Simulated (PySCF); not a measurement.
**doublet [BHF2]+ at 4 levels**

We compute a comparison of 4 runs (UBHLYP/def2-TZVPP, UCAM-B3LYP/def2-TZVPP, UM06-2X/def2-TZVPP, USCS-MP2/def2-TZVPP) of doublet [BHF2]+. Input form: a Python script.

The results are computed with PySCF 2.14.0.

1 further run of the same task is left out (set aside as unsound or not needed). Runs told in other sessions of the task aren't counted.

**1. The molecule**

[BHF2]+: 4 atoms, total charge +1, spin state doublet. SMILES of the parent species: `FBF`. The shape is that of a PBE0-D4/def2-TZVP optimisation. That shape belongs to the parent species and isn't relaxed for this state.

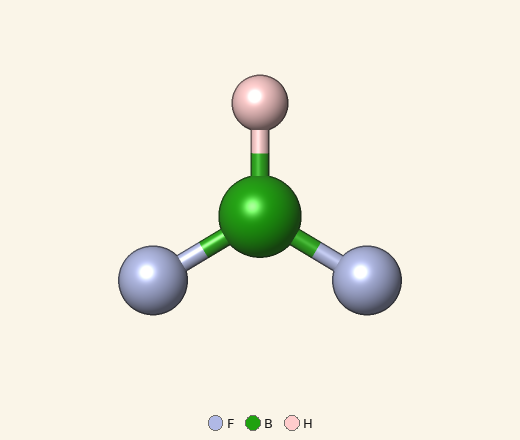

The structure, seen from a chosen angle (fluorine light blue, boron green, hydrogen pink).

**2. The energy at UBHLYP/def2-TZVPP (run 1)**

Input file calc.py:

```python
from pyscf import gto, dft

mol = gto.M(
    atom='''
F    1.154300   0.456900  -0.361900
B   -0.001900  -0.031000   0.025200
F   -1.095400   0.528700  -0.438900
H   -0.057000  -0.954600   0.775600
''',
    basis='def2-tzvpp',
    charge=1,
    spin=1,
    verbose=4,
    max_memory=1860,
)

mf = dft.UKS(mol, xc='bhandhlyp')
mf.grids.level = 5
mf.conv_tol = 1e-10
mf.kernel()
if not mf.converged:
    mf = mf.newton().run(mf.mo_coeff, mf.mo_occ)

etot = mf.e_tot
print(f'total energy: {etot:.8f} hartree')
```

Run with:

```sh
OMP_NUM_THREADS=1 python calc.py
```

Log:

```text
PySCF version 2.14.0

[INPUT] num. atoms = 4
[INPUT] num. electrons = 23
[INPUT] charge = 1
[INPUT] spin (= nelec alpha-beta = 2S) = 1
[INPUT] symmetry False subgroup None
[INPUT] Mole.unit = angstrom
[INPUT] Symbol           X                Y                Z      unit          X                Y                Z       unit  Magmom
[INPUT]  1 F      1.154300000000   0.456900000000  -0.361900000000 AA    2.181310865585   0.863415866314  -0.683891884480 Bohr   0.0
[INPUT]  2 B     -0.001900000000  -0.031000000000   0.025200000000 AA   -0.003590479637  -0.058581509862   0.047621098339 Bohr   0.0
[INPUT]  3 F     -1.095400000000   0.528700000000  -0.438900000000 AA   -2.070005996849   0.999098202058  -0.829400796072 Bohr   0.0
[INPUT]  4 H     -0.057000000000  -0.954600000000   0.775600000000 AA   -0.107714389100  -1.803932558510   1.465671582213 Bohr   0.0

nuclear repulsion = 61.8885547887802
number of shells = 39
number of NR pGTOs = 154
number of NR cGTOs = 107
basis = def2-tzvpp
ecp = {}

[... 34 lines left out ...]
WARN: HOMO -0.448020868825115 >= LUMO -0.448020868825122
[... 54 lines left out ...]
converged SCF energy = -224.74024901305  <S^2> = 0.76121917  2S+1 = 2.0111879
total energy: -224.74024901 hartree
```

Wall time 24 s (1 thread of Intel Xeon Platinum 8259CL at 2.50GHz (Skylake/Cascade Lake), shared host); peak memory 0.55 GiB.

**3. A single-point energy at UCAM-B3LYP/def2-TZVPP (run 2)**

Input file job.py:

```python
from pyscf import gto, dft

mol = gto.Mole()
mol.atom = [
    ('F', (1.154300, 0.456900, -0.361900)),
    ('B', (-0.001900, -0.031000, 0.025200)),
    ('F', (-1.095400, 0.528700, -0.438900)),
    ('H', (-0.057000, -0.954600, 0.775600)),
]
mol.max_memory = 1860
mol.charge = 1
mol.basis = 'def2-tzvpp'
mol.spin = 1
mol.verbose = 4
mol.build()

mf = dft.UKS(mol)
mf.xc = 'cam-b3lyp'
mf.grids.level = 5
mf.conv_tol = 1e-10
mf.kernel()
if not mf.converged:
    mf = mf.newton().run(mf.mo_coeff, mf.mo_occ)

e_tot = mf.e_tot
print('Final energy', e_tot)
```

Run with:

```sh
OMP_NUM_THREADS=1 python job.py
```

Log:

```text
PySCF version 2.14.0

[INPUT] num. atoms = 4
[INPUT] num. electrons = 23
[INPUT] charge = 1
[INPUT] spin (= nelec alpha-beta = 2S) = 1
[INPUT] symmetry False subgroup None
[INPUT] Mole.unit = angstrom
[INPUT] Symbol           X                Y                Z      unit          X                Y                Z       unit  Magmom
[INPUT]  1 F      1.154300000000   0.456900000000  -0.361900000000 AA    2.181310865585   0.863415866314  -0.683891884480 Bohr   0.0
[INPUT]  2 B     -0.001900000000  -0.031000000000   0.025200000000 AA   -0.003590479637  -0.058581509862   0.047621098339 Bohr   0.0
[INPUT]  3 F     -1.095400000000   0.528700000000  -0.438900000000 AA   -2.070005996849   0.999098202058  -0.829400796072 Bohr   0.0
[INPUT]  4 H     -0.057000000000  -0.954600000000   0.775600000000 AA   -0.107714389100  -1.803932558510   1.465671582213 Bohr   0.0

nuclear repulsion = 61.8885547887802
number of shells = 39
number of NR pGTOs = 154
number of NR cGTOs = 107
basis = def2-tzvpp
ecp = {}

[... 87 lines left out ...]
converged SCF energy = -224.769829070452  <S^2> = 0.75674734  2S+1 = 2.006736
Final energy -224.76982907045155
```

It took 38 s on 1 thread of Intel Xeon Platinum 8259CL at 2.50GHz (Skylake/Cascade Lake), shared host; peak memory 0.55 GiB.

Run 3 isn't shown in full; the table further down has it.

**4. The energy at USCS-MP2/def2-TZVPP (run 4)**

Input file mol.xyz:

```xyz
4
BF2H
F      1.154300     0.456900    -0.361900
B     -0.001900    -0.031000     0.025200
F     -1.095400     0.528700    -0.438900
H     -0.057000    -0.954600     0.775600
```

Input file input.py:

```python
from pyscf import gto, scf, mp

mol = gto.M(
    atom='mol.xyz',
    verbose=4,
    spin=1,
    max_memory=1860,
    charge=1,
    basis='def2-tzvpp',
)

calc0 = scf.UHF(mol)
calc0.conv_tol = 1e-10
calc0.kernel()
if not calc0.converged:
    calc0 = calc0.newton().run(calc0.mo_coeff, calc0.mo_occ)

pt = mp.MP2(calc0, frozen=3).run()
e_tot = calc0.e_tot + 1.2 * pt.e_corr_os + pt.e_corr_ss / 3
print('E(%s) = %.9f' % ('SCS-MP2', e_tot))
```

Run with:

```sh
OMP_NUM_THREADS=1 python input.py
```

Log:

```text
PySCF version 2.14.0

[INPUT] num. atoms = 4
[INPUT] num. electrons = 23
[INPUT] charge = 1
[INPUT] spin (= nelec alpha-beta = 2S) = 1
[INPUT] symmetry False subgroup None
[INPUT] Mole.unit = angstrom
[INPUT] Symbol           X                Y                Z      unit          X                Y                Z       unit  Magmom
[INPUT]  1 F      1.154300000000   0.456900000000  -0.361900000000 AA    2.181310865585   0.863415866314  -0.683891884480 Bohr   0.0
[INPUT]  2 B     -0.001900000000  -0.031000000000   0.025200000000 AA   -0.003590479637  -0.058581509862   0.047621098339 Bohr   0.0
[INPUT]  3 F     -1.095400000000   0.528700000000  -0.438900000000 AA   -2.070005996849   0.999098202058  -0.829400796072 Bohr   0.0
[INPUT]  4 H     -0.057000000000  -0.954600000000   0.775600000000 AA   -0.107714389100  -1.803932558510   1.465671582213 Bohr   0.0

nuclear repulsion = 61.8885547887802
number of shells = 39
number of NR pGTOs = 154
number of NR cGTOs = 107
basis = def2-tzvpp
ecp = {}

[... 77 lines left out ...]
converged SCF energy = -223.847880390952  <S^2> = 0.76491307  2S+1 = 2.0148579
[... 1 line left out ...]
******** <class 'pyscf.mp.ump2.UMP2'> ********
nocc = (np.int64(9), np.int64(8)), nmo = (104, 104)
frozen orbitals 3
E(UMP2) = -224.433652903915  E_corr = -0.585772512963063
E(SCS-UMP2) = -224.415896386171  E_corr = -0.568015995219562
E_corr(same-spin) = -0.155666561926284
E_corr(oppo-spin) = -0.430105951036778
E(SCS-MP2) = -224.415896386
```

It took 5.4 s on 1 thread of Intel Xeon Platinum 8259CL at 2.50GHz (Skylake/Cascade Lake), shared host; peak memory 0.29 GiB.

**5. All runs side by side**

| run | level | integration grid | frozen core orbitals | energy (Eh) | HOMO energy (eV) | LUMO energy (eV) | ⟨S²⟩ | wall time |
| --- | --- | --- | --- | --- | --- | --- | --- | --- |
| 1 | UBHLYP/def2-TZVPP | 5 | – | -224.740249 | -22.04 | -16.23 | 0.761 | 24 s |
| 2 | UCAM-B3LYP/def2-TZVPP | 5 | – | -224.769829 | -21.88 | -16.00 | 0.757 | 38 s |
| 3 | UM06-2X/def2-TZVPP | 5 | – | -224.746266 | -22.19 | -16.31 | 0.758 | 42 s |
| 4 | USCS-MP2/def2-TZVPP | – | 3 | -224.415896 | -25.15 | -13.05 | 0.765 | 5.4 s |

**6. Outcome**

| quantity | value |
| --- | --- |
| run 4: total energy | -224.41590 Eh |
| run 4: HOMO energy (Hartree–Fock orbitals) (highest over α and β) | -25.15 eV |
| run 4: LUMO energy (Hartree–Fock orbitals) (lowest over α and β) | -13.05 eV |
| run 4: correlation energy (3 core orbitals frozen) | -568.0 mEh |
| run 4: ⟨S²⟩ of the reference determinant | 0.765 |

What this shows: Totals of different functionals can't be ranked against each other. All runs together took 1.8 min, the longest 42 s.
